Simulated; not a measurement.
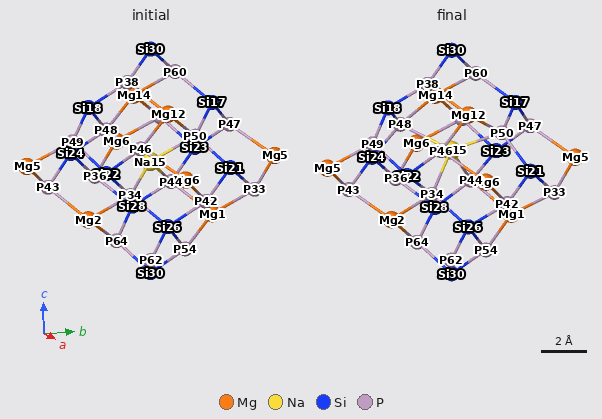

The structure of a defect cell of composition Mg₁₄Na₂Si₁₆P₃₂ before (left) and after (right) a relaxation, at one scale.

The picture is a ball-and-stick view of the atoms within 5.8 Å of the atom that moves most (axes of the cell of the calculation (origin shifted)), seen slightly off an axis.

The atoms of the start lie slightly off their symmetric places, so part of the fall in energy undoes that.

Theory: DFT, PBEsol, PAW, plane waves. (plane-wave cutoff 420 eV; k-point mesh 1 × 1 × 1; mesh shifted by (0.25, 0.25, 0.25); collinear spin; atoms relaxed in a fixed cell; force threshold 0.03 eV/Å; at most 80 steps)

### Summarise the run.

After 11 geometry steps the energy has fallen by 1.062 eV per cell of the calculation. Largest force component: 1 eV/Å at the start, 0.0048 eV/Å at the end. A Na atom moves most: 0.51 Å along +c. Largest moves by element: Na 0.51 Å, P 0.42 Å, Si 0.17 Å, Mg 0.13 Å. The lattice vectors keep their values. Near-neighbour distances that change, for instance: Na–P 2.451 → 2.713 Å, Na–P 2.531 → 2.708 Å, Na–P 2.548 → 2.696 Å, Na–P 2.574 → 2.718 Å. Bond angles that change, for instance: P–Na–P 119.4° → 137.8°, P–Na–P 121.6° → 103.7°, Na–P–Si 105.6° → 90.9°. Cost: 12 s on 1 × NVIDIA GB200 with 8 threads of Arm Neoverse-V2, peak memory 2 GiB.
